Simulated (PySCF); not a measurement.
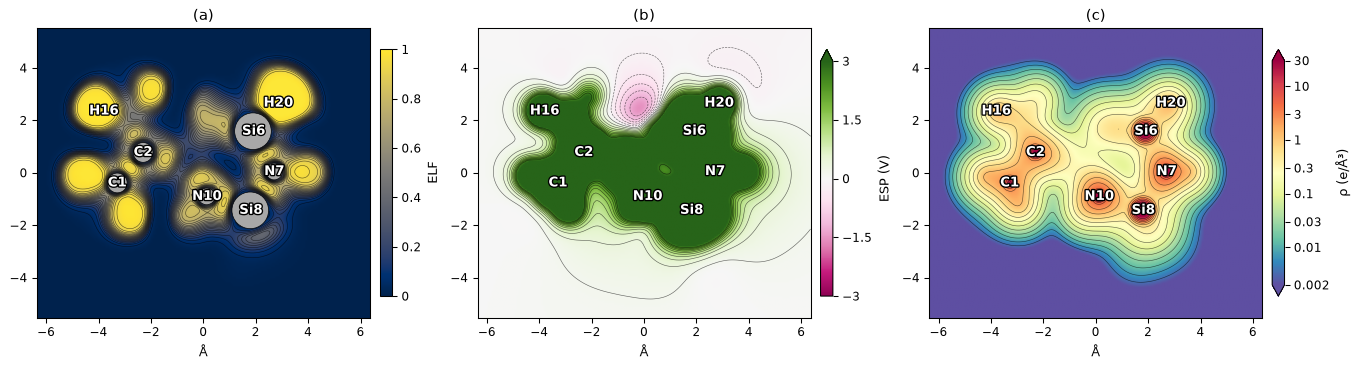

Figure. C$_{4}$H$_{17}$N$_{3}$Si$_{3}$. (a) electron localisation function; (b) electrostatic potential; (c) total electron density on the plane of atoms N7, Si8 and N10. Grey discs cover the atomic cores in the ELF map.

Geometry: PBE0-D3(BJ)/def2-SVP.

The calculation used PySCF, PBE0/pcSseg-1, SCF density, gas phase, non-relativistic.

Input file:

```
{"job": {"kind": "nmr", "xc": "PBE0", "basis": "pcSseg-1"}, "charge": 0, "multiplicity": 1}
C      2.382110     1.960097    -0.301053
C      2.011053     0.544265    -0.737871
C      3.244475    -0.341684    -0.904938
Si     0.793953    -0.271067     0.452001
N      0.361022    -1.899625     0.017285
Si    -1.231624    -2.243603    -0.608210
N     -2.467940    -1.516631     0.385291
Si    -2.310480     0.128643     0.928055
C     -3.542252     1.322654     0.180224
N     -0.717595     0.602252     0.385452
H      1.509041     2.631532    -0.257774
H      3.107369     2.417701    -0.995120
H      2.845604     1.961925     0.699948
H      1.482803     0.593868    -1.708612
H      3.802067    -0.434819     0.042891
H      3.942203     0.074344    -1.651044
H      2.969223    -1.356700    -1.231644
H      1.439733    -0.303027     1.809051
H      0.872777    -2.667496     0.439042
H     -1.435870    -3.724318    -0.597884
H     -1.331728    -1.736026    -2.008410
H     -3.117751    -2.134570     0.859857
H     -2.478898     0.155848     2.419106
H     -3.384875     2.346797     0.555941
H     -3.451393     1.332660    -0.917309
H     -4.573145     1.029675     0.433334
H     -0.658252     1.545820     0.012715
```

Launched as:

```sh
OMP_NUM_THREADS=1 python probes_run.py task.json out
```

### Interpret the plot.

Atoms in the plane: C, Si, N and H.
C–C (1.53 Å): ρ at the midpoint is about 1.6 e/Å³; the ELF peaks at about 0.95 between the atoms, as expected for a covalent bond.
Si–N (1.74 Å): ρ at the midpoint is about 1 e/Å³; the ELF peaks at about 0.90 between the atoms, as expected for a polar covalent bond.
Si–H (1.49 Å): the density is about 0.78 e/Å³ at the midpoint; the ELF climbs to about 1 towards the hydrogen, as it does in any bond to H.
Outside the dense part of the molecule the potential is most negative (−1.6 V) near N5, which lies off the plane.

Timing: the PBE0/pcSseg-1 NMR shielding run behind this (27 atoms in its input) took 5.1 min of wall time on one thread of Intel Xeon at 2.5 GHz, with a peak memory of 1.4 GiB. The host was shared with other jobs.
